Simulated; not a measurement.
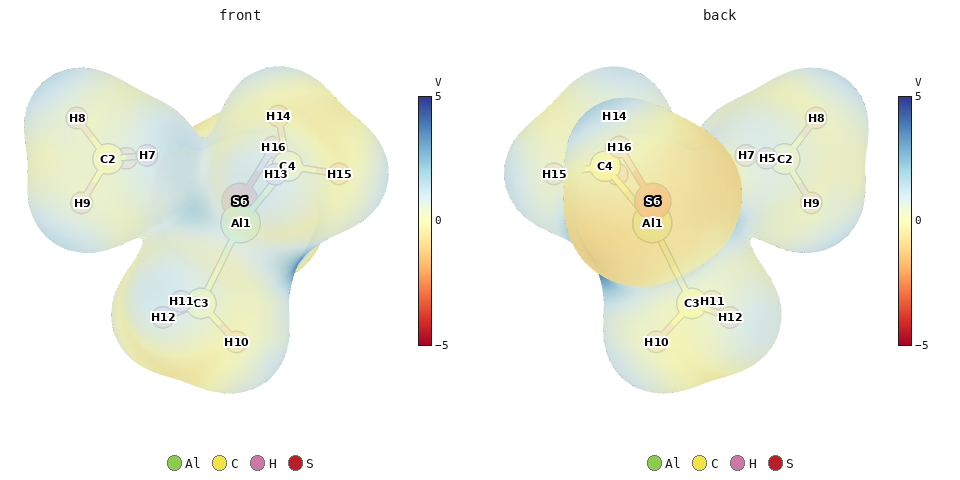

Figure 1: C₂H₇AlS···CH₄. The molecular electrostatic potential painted on the density surface at 0.004 e/bohr³, seen from the front and from behind; the colour scale runs from red (negative) to blue (positive).

The product side of a reaction path; geometry: PBE0-D4/def2-TZVP.

Computed with RKS PBE0-D4/def2-TZVPP.

```xyz
16

Al   -0.1572   -0.9613   -0.2039
C     0.9060    1.8145    0.9235
C     0.9611   -0.6028   -1.7580
C    -2.0185   -0.4132    0.0053
H     1.1290    0.8699    1.4257
S     0.7225   -2.2777    1.3264
H    -0.0909    1.7942    0.4785
H     0.9356    2.6126    1.6650
H     1.6491    2.0017    0.1497
H     0.7808   -1.3510   -2.5376
H     0.7473    0.3755   -2.1975
H     2.0261   -0.6423   -1.5155
H    -2.2820    0.4150   -0.6583
H    -2.2408   -0.1083    1.0318
H    -2.6897   -1.2457   -0.2317
H    -0.3783   -2.2809    2.0966
```

> Describe the electrostatic potential map.

The most negative region (about −1.0 V) lies over S6, the most positive (about +4.0 V) over Al1.

Time and hardware: the PBE0-D4/def2-TZVPP run behind this (16 atoms in its input) needed 3.1 s on 8 threads of Arm Neoverse V1. The command was `dft run in.yaml --threads 8 --pin off --events-out ev --progress --plain --max-ram 19148MiB`. The host was shared, and the program was a development build.
